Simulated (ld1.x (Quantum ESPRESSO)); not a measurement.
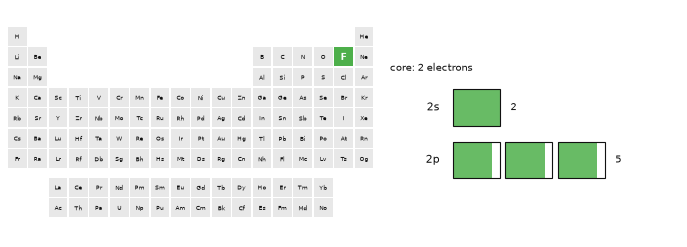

Left, the place of fluorine in the periodic table; right, the valence shells of the reference configuration: a box for each of the 2l + 1 orbitals, shaded by the share of the shell that is filled, with the electron count at the right.

# Run report: F, pseudopotential generation (part 1 of 2)

System: fluorine (F, Z = 9), core [He], reference valence 2s2 2p5, valence charge 7.
Method: PAW potential, PBE, scalar-relativistic, made with ld1.x (Quantum ESPRESSO) 7.5.

Input:
```
 &input
   title='F', zed=9., rel=1, dft='PBE', iswitch=3,
   config='[He] 2s2 2p5 3d-2',
   nld=3, rlderiv=2.25, eminld=-4.0, emaxld=5.0, deld=0.02
 /
 &inputp
   pseudotype=3, lpaw=.true., tm=.true., lloc=-2, rcloc=1.75,
   nlcc=.true., rcore=0.35,
   which_augfun='PSQ', rmatch_augfun=0.50,
   file_pseudopw='F.UPF', file_wfcaegen='ae.wfc', file_wfcncgen='nc.wfc', file_beta='beta', file_chi='chi', file_wfcusgen='us.wfc'
 /
6
2S  1  0   2.00   0.00  0.60  0.65  0.0
2S  1  0   0.00   2.05  0.60  0.65  0.0
2P  2  1   5.00   0.00  1.95  2.05  0.0
2P  2  1   0.00   0.10  1.95  2.05  0.0
3D  3  2  -2.00   0.05  1.26  1.34  0.0
3D  3  2  -2.00   1.30  1.26  1.34  0.0
 &test
   configts(1)='2s2 2p5'
 /
```

Input of the test run:
```
 &input
   title='F', zed=9., rel=1, dft='PBE', iswitch=2,
   config='[He] 2s2 2p5 3d-2'
 /
 &test
   file_pseudo='F.UPF', nconf=8,
   configts(1)='2s2 2p5',
   configts(2)='2s2 2p4',
   configts(3)='2s2 2p3',
   configts(4)='2s2 2p2',
   configts(5)='2s2 2p5.3',
   configts(6)='2s1 2p6',
   configts(7)='2s2 2p4.5',
   configts(8)='2s2 2p1'
 /
```

Command:
```bash
ld1.x < F.in > F.out
```

Log:
```
     Program LD1 v.7.5
     --------------------------- All-electron run ----------------------------

     F
     scalar relativistic calculation

     atomic number is  9.00
     dft =PBE   lsd =0 sic =0 latt =0  beta=0.20 tr2=1.0E-14
     Exchange-correlation= PBE
                           (   1   4   3   4   0   0   0)
     mesh =1105 r(mesh) =  99.76081 a.u. xmin = -7.00 dx = 0.01250
     1 Ry =  13.60569312 eV, c = 137.03599908

     n l     nl                  e(Ry)          e(Ha)          e(eV)
     1 0     1S 1( 2.00)       -48.7570       -24.3785      -663.3734
     2 0     2S 1( 2.00)        -2.1976        -1.0988       -29.8996
     2 1     2P 1( 5.00)        -0.8167        -0.4083       -11.1117

     final scf error:  7.2E-15 reached in  26 iterations

     Etot =    -199.489330 Ry,     -99.744665 Ha,   -2714.190601 eV

     Ekin =     199.322998 Ry,      99.661499 Ha,    2711.927537 eV
     Encl =    -477.724055 Ry,    -238.862027 Ha,   -6499.766885 eV
     Eh   =      99.339620 Ry,      49.669810 Ha,    1351.584389 eV
     Exc  =     -20.427893 Ry,     -10.213946 Ha,    -277.935642 eV

     normalization and overlap integrals

     s(1S/1S) =  1.000000  <r> =   0.1763  <r2> =    0.0420  r(max) =   0.1139
     s(2S/2S) =  1.000000  <r> =   1.0034  <r2> =    1.2282  r(max) =   0.7617
     s(2P/2P) =  1.000000  <r> =   1.1050  <r2> =    1.6384  r(max) =   0.7066

     ------------------------ End of All-electron run ------------------------

     --------------------- Generating PAW atomic setup --------------------

      Generating local potential from pseudized AE potential:
      Matching radius rcloc =   1.7500
      Enforcing V''(0)=0 (lloc=-2)

      Local pseudo, rcloc= 1.738 Estimated cut-off energy=    10.58 Ry

      Computing core charge for nlcc:

       r > 0.35 : true rho core
       r < 0.35 : rho core = a sin(br)/r    a=   9.00  b=   7.49

      Integrated core pseudo-charge :   0.58
      Wfc-us  2S rcutus= 0.656  Estimated cut-off energy=    99.70 Ry
      Wfc-us  2S rcutus= 0.656  Estimated cut-off energy=   106.24 Ry
      Wfc-us  2P rcutus= 2.070  Estimated cut-off energy=    19.10 Ry
      Wfc-us  2P rcutus= 2.070  Estimated cut-off energy=    36.31 Ry
      Wfc-us  3D rcutus= 1.354  Estimated cut-off energy=    55.24 Ry
      Wfc-us  3D rcutus= 1.354  Estimated cut-off energy=    56.34 Ry

     Required augmentation: PSQ   radius:    0.500000

     Q pseudized with Bessel functions
     Expected ecutrho=    1411.7416 due to l1=  2   l2=  2

     Estimated PAW energy =  -59.076593 Ryd

     The PAW screened D coefficients
    -2.19942    -1.76465     0.00000     0.00000     0.00000     0.00000
    -1.76465    -1.59092     0.00000     0.00000     0.00000     0.00000
     0.00000     0.00000    -1.30409    -1.01840     0.00000     0.00000
     0.00000     0.00000    -1.01840    -2.09484     0.00000     0.00000
     0.00000     0.00000     0.00000     0.00000    -0.28519    -0.29867
     0.00000     0.00000     0.00000     0.00000    -0.29867    -0.31261

     The PAW descreened D coefficients (US)
    -2.12661    -1.69411     0.00000     0.00000     0.00000     0.00000
    -1.69411    -1.52385     0.00000     0.00000     0.00000     0.00000
     0.00000     0.00000    -0.03489    -0.64124     0.00000     0.00000
     0.00000     0.00000    -0.64124    -2.36433     0.00000     0.00000
     0.00000     0.00000     0.00000     0.00000    -0.28799    -0.30043
     0.00000     0.00000     0.00000     0.00000    -0.30043    -0.31315

     ------------------- End of pseudopotential generation -------------------

     --------------------------- All-electron run ----------------------------

     F
     scalar relativistic calculation

     atomic number is  9.00
     dft = SLA  PW   PBX  PBC   lsd =0 sic =0 latt =0  beta=0.20 tr2=1.0E-14
     Exchange-correlation=  SLA  PW   PBX  PBC
                           (   1   4   3   4   0   0   0)
     mesh =1105 r(mesh) =  99.76081 a.u. xmin = -7.00 dx = 0.01250
     1 Ry =  13.60569312 eV, c = 137.03599908

     n l     nl                  e(Ry)          e(Ha)          e(eV)
     1 0     1S 1( 2.00)       -48.7570       -24.3785      -663.3734
     2 0     2S 1( 2.00)        -2.1976        -1.0988       -29.8996
     2 1     2P 1( 5.00)        -0.8167        -0.4083       -11.1117

     final scf error:  7.2E-15 reached in  26 iterations

     Etot =    -199.489330 Ry,     -99.744665 Ha,   -2714.190601 eV

     Ekin =     199.322998 Ry,      99.661499 Ha,    2711.927537 eV
     Encl =    -477.724055 Ry,    -238.862027 Ha,   -6499.766885 eV
     Eh   =      99.339620 Ry,      49.669810 Ha,    1351.584389 eV
     Exc  =     -20.427893 Ry,     -10.213946 Ha,    -277.935642 eV

     normalization and overlap integrals

     s(1S/1S) =  1.000000  <r> =   0.1763  <r2> =    0.0420  r(max) =   0.1139
     s(2S/2S) =  1.000000  <r> =   1.0034  <r2> =    1.2282  r(max) =   0.7617
     s(2P/2P) =  1.000000  <r> =   1.1050  <r2> =    1.6384  r(max) =   0.7066

     ------------------------ End of All-electron run ------------------------

     Computing logarithmic derivative in   2.24576
     Computing logarithmic derivative in   2.24576
     Computing the partial wave expansion
     R is outside the sphere for l=    0 j= 0.00
     R is outside the sphere for l=    0 j= 0.00
     R is outside the sphere for l=    1 j= 0.00
     R is outside the sphere for l=    1 j= 0.00
     R is outside the sphere for l=    2 j= 0.00
     R is outside the sphere for l=    2 j= 0.00

     ---------------------- Testing the pseudopotential ----------------------

     F
     scalar relativistic calculation

     atomic number is  9.00   valence charge is  7.00
     dft = SLA  PW   PBX  PBC   lsd =0 sic =0 latt =0  beta=0.20 tr2=1.0E-14
     mesh =1105 r(mesh) =  99.76081 xmin = -7.00 dx = 0.01250

     n l     nl             e AE (Ry)        e PS (Ry)    De AE-PS (Ry)
     1 0     2S   1( 2.00)       -2.19758       -2.19758       -0.00000
     2 1     2P   1( 5.00)       -0.81670       -0.81670       -0.00000

     eps = 4.2E-18  iter =  4

     Etot =    -199.489330 Ry,     -99.744665 Ha,   -2714.190601 eV
     Etotps =   -59.076591 Ry,     -29.538295 Ha,    -803.777963 eV

     Ekin =      50.391822 Ry,      25.195911 Ha,     685.615672 eV
     Encl =    -131.495856 Ry,     -65.747928 Ha,   -1789.092267 eV
     Ehrt =      42.455338 Ry,      21.227669 Ha,     577.634295 eV
     Ecxc =     -20.427894 Ry,     -10.213947 Ha,    -277.935663 eV
     (Ecc =      -1.291736 Ry,      -0.645868 Ha,     -17.574960 eV)

     ---------------------- End of pseudopotential test ----------------------
```

Output of the test run (extracts):
```
     ---------------------- Testing the pseudopotential ----------------------

     F
     scalar relativistic calculation

     atomic number is  9.00   valence charge is  7.00
     dft =SLA  PW   PBX  PBC   lsd =0 sic =0 latt =0  beta=0.20 tr2=1.0E-14
     mesh =1105 r(mesh) =  99.76081 xmin = -7.00 dx = 0.01250

     n l     nl             e AE (Ry)        e PS (Ry)    De AE-PS (Ry)
     1 0     2S   1( 2.00)       -2.19758       -2.19758       -0.00000
     2 1     2P   1( 5.00)       -0.81670       -0.81670       -0.00000

     eps = 4.3E-18  iter =  4

     Etot =    -199.489330 Ry,     -99.744665 Ha,   -2714.190600 eV
     Etotps =   -59.076591 Ry,     -29.538295 Ha,    -803.777963 eV

     Ekin =      50.391822 Ry,      25.195911 Ha,     685.615672 eV
     Encl =    -131.495856 Ry,     -65.747928 Ha,   -1789.092267 eV
     Ehrt =      42.455338 Ry,      21.227669 Ha,     577.634295 eV
     Ecxc =     -20.427894 Ry,     -10.213947 Ha,    -277.935663 eV
     (Ecc =      -1.291736 Ry,      -0.645868 Ha,     -17.574960 eV)

     ---------------------- End of pseudopotential test ----------------------

     ---------------------- Testing the pseudopotential ----------------------

     F
     scalar relativistic calculation

     atomic number is  9.00   valence charge is  7.00
     dft =SLA  PW   PBX  PBC   lsd =0 sic =0 latt =0  beta=0.20 tr2=1.0E-14
     mesh =1105 r(mesh) =  99.76081 xmin = -7.00 dx = 0.01250

     n l     nl             e AE (Ry)        e PS (Ry)    De AE-PS (Ry)
     1 0     2S   1( 2.00)       -3.48292       -3.48755        0.00463
     2 1     2P   1( 4.00)       -2.08065       -2.08533        0.00467

     eps = 2.4E-15  iter = 11

     Etot =    -198.064175 Ry,     -99.032087 Ha,   -2694.800379 eV
     Etotps =   -57.649478 Ry,     -28.824739 Ha,    -784.361105 eV
     dEtot_ae =       1.425155 Ry
     dEtot_ps =       1.427113 Ry,   Delta E=      -0.001958 Ry

     Ekin =      48.669657 Ry,      24.334829 Ha,     662.184422 eV
     Encl =    -120.799368 Ry,     -60.399684 Ha,   -1643.559134 eV
     Ehrt =      33.883059 Ry,      16.941530 Ha,     461.002508 eV
     Ecxc =     -19.402826 Ry,      -9.701413 Ha,    -263.988901 eV
     (Ecc =      -1.291736 Ry,      -0.645868 Ha,     -17.574960 eV)

     ---------------------- End of pseudopotential test ----------------------

     ---------------------- Testing the pseudopotential ----------------------

     F
     scalar relativistic calculation

     atomic number is  9.00   valence charge is  7.00
     dft =SLA  PW   PBX  PBC   lsd =0 sic =0 latt =0  beta=0.20 tr2=1.0E-14
     mesh =1105 r(mesh) =  99.76081 xmin = -7.00 dx = 0.01250

     n l     nl             e AE (Ry)        e PS (Ry)    De AE-PS (Ry)
     1 0     2S   1( 2.00)       -4.99731       -6.32755        1.33023  !
     2 1     2P   1( 3.00)       -3.60167       -3.60167        0.00000

     eps = 3.8E-27  iter =  6

     Etot =    -195.242940 Ry,     -97.621470 Ha,   -2656.415526 eV
     Etotps =   -34.052790 Ry,     -17.026395 Ha,    -463.311816 eV
     dEtot_ae =       4.246390 Ry
     dEtot_ps =      25.023800 Ry,   Delta E=     -20.777411 Ry

     Ekin =     -23.460109 Ry,     -11.730054 Ha,    -319.191040 eV
     Encl =       0.000000 Ry,       0.000000 Ha,       0.000000 eV
     Ehrt =       0.000000 Ry,       0.000000 Ha,       0.000000 eV
     Ecxc =     -10.592682 Ry,      -5.296341 Ha,    -144.120775 eV
     (Ecc =      -1.291736 Ry,      -0.645868 Ha,     -17.574960 eV)

     ---------------------- End of pseudopotential test ----------------------

     ---------------------- Testing the pseudopotential ----------------------

     F
     scalar relativistic calculation

     atomic number is  9.00   valence charge is  7.00
     dft =SLA  PW   PBX  PBC   lsd =0 sic =0 latt =0  beta=0.20 tr2=1.0E-14
     mesh =1105 r(mesh) =  99.76081 xmin = -7.00 dx = 0.01250

     n l     nl             e AE (Ry)        e PS (Ry)    De AE-PS (Ry)
     1 0     2S   1( 2.00)       -6.70364       -6.72416        0.02052  !
     2 1     2P   1( 2.00)       -5.34782       -5.35827        0.01045  !

     eps = 2.8E-15  iter = 17

     Etot =    -190.786158 Ry,     -95.393079 Ha,   -2595.777923 eV
     Etotps =   -50.350271 Ry,     -25.175136 Ha,    -685.050338 eV
     dEtot_ae =       8.703171 Ry
     dEtot_ps =       8.726319 Ry,   Delta E=      -0.023148 Ry

     Ekin =      40.074306 Ry,      20.037153 Ha,     545.238716 eV
     Encl =     -90.688573 Ry,     -45.344287 Ha,   -1233.880898 eV
     Ehrt =      16.964365 Ry,       8.482183 Ha,     230.811951 eV
     Ecxc =     -16.700370 Ry,      -8.350185 Ha,    -227.220107 eV
     (Ecc =      -1.291736 Ry,      -0.645868 Ha,     -17.574960 eV)

     ---------------------- End of pseudopotential test ----------------------

     ---------------------- Testing the pseudopotential ----------------------

     F
     scalar relativistic calculation

     atomic number is  9.00   valence charge is  7.00
     dft =SLA  PW   PBX  PBC   lsd =0 sic =0 latt =0  beta=0.20 tr2=1.0E-14
     mesh =1105 r(mesh) =  99.76081 xmin = -7.00 dx = 0.01250

     n l     nl             e AE (Ry)        e PS (Ry)    De AE-PS (Ry)
     1 0     2S   1( 2.00)       -1.86725       -1.86698       -0.00027
     2 1     2P   1( 5.30)       -0.49676       -0.49645       -0.00032

     eps = 1.0E-14  iter = 11

     Etot =    -199.685554 Ry,     -99.842777 Ha,   -2716.860368 eV
     Etotps =   -59.272776 Ry,     -29.636388 Ha,    -806.447205 eV
     dEtot_ae =      -0.196224 Ry
     dEtot_ps =      -0.196186 Ry,   Delta E=      -0.000039 Ry

     Ekin =      50.617798 Ry,      25.308899 Ha,     688.690228 eV
     Encl =    -134.055947 Ry,     -67.027973 Ha,   -1823.924071 eV
     Ehrt =      44.840486 Ry,      22.420243 Ha,     610.085885 eV
     Ecxc =     -20.675113 Ry,     -10.337557 Ha,    -281.299248 eV
     (Ecc =      -1.291736 Ry,      -0.645868 Ha,     -17.574960 eV)

     ---------------------- End of pseudopotential test ----------------------

     ---------------------- Testing the pseudopotential ----------------------

     F
     scalar relativistic calculation

     atomic number is  9.00   valence charge is  7.00
     dft =SLA  PW   PBX  PBC   lsd =0 sic =0 latt =0  beta=0.20 tr2=1.0E-14
     mesh =1105 r(mesh) =  99.76081 xmin = -7.00 dx = 0.01250

     n l     nl             e AE (Ry)        e PS (Ry)    De AE-PS (Ry)
     1 0     2S   1( 1.00)       -2.23280       -2.23268       -0.00012
     2 1     2P   1( 6.00)       -0.84819       -0.84798       -0.00021

     eps = 7.8E-15  iter =  8

     Etot =    -198.106554 Ry,     -99.053277 Ha,   -2695.376983 eV
     Etotps =   -57.693772 Ry,     -28.846886 Ha,    -784.963756 eV
     dEtot_ae =       1.382775 Ry
     dEtot_ps =       1.382819 Ry,   Delta E=      -0.000043 Ry

     Ekin =      48.920661 Ry,      24.460330 Ha,     665.599500 eV
     Encl =    -128.548743 Ry,     -64.274371 Ha,   -1748.994742 eV
     Ehrt =      42.204513 Ry,      21.102257 Ha,     574.221654 eV
     Ecxc =     -20.270203 Ry,     -10.135102 Ha,    -275.790167 eV
     (Ecc =      -1.291736 Ry,      -0.645868 Ha,     -17.574960 eV)

     ---------------------- End of pseudopotential test ----------------------
```

(Continued in part 2.) Outcome of the run: generated.

Timing: the calculation behind this took 5.1 s on one thread (processor not recorded).
